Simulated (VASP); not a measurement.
# Bands of 2H-MoSe₂ bilayer along high-symmetry lines, by element

2H-MoSe₂ bilayer, a = 3.279 Å in the plane. Computed with PBE in VASP (a plane-wave cutoff of 350 eV and 12 × 12 × 1 k-points). The size of the dots shows how much of each state lies on each element, as shares of the weight projected on atoms.

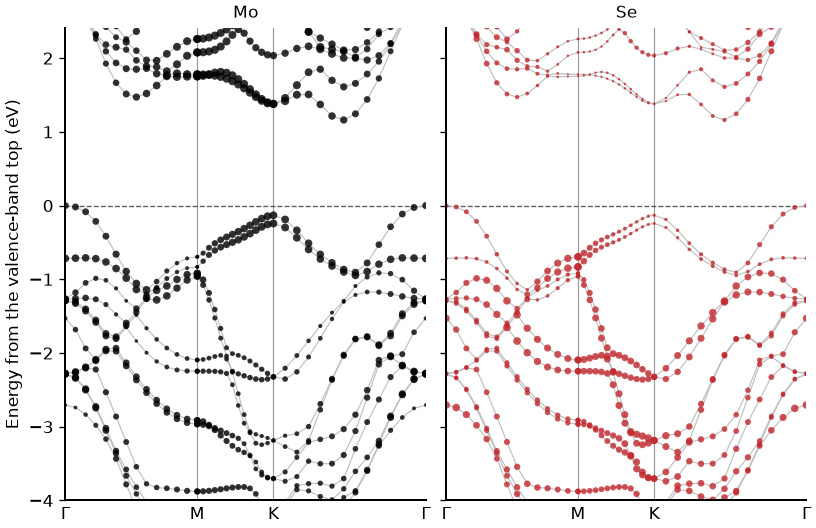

At the valence-band top, at Γ, 68 % of the weight lies on Mo and 32 % on Se. At the conduction-band bottom, between K and Γ (about 46 % of the way from K), 75 % of the weight lies on Mo and 25 % on Se. Along this path the valence-band top lies at Γ and the conduction-band bottom between K and Γ (about 46 % of the way from K). That makes an indirect gap of 1.16 eV. Vertical transitions start at 1.51 eV, at K. PBE as a rule gives too small a gap, so the measured one is probably larger. Spin–orbit coupling isn't included.

Run time: 43 s on 4 MPI ranks of AMD EPYC 7R43 (Zen 3), shared host (VASP, SCF and bands, PBE+D3(BJ), MoSe2, 6 atoms, k-mesh 12×12×1, cutoff 350 eV).
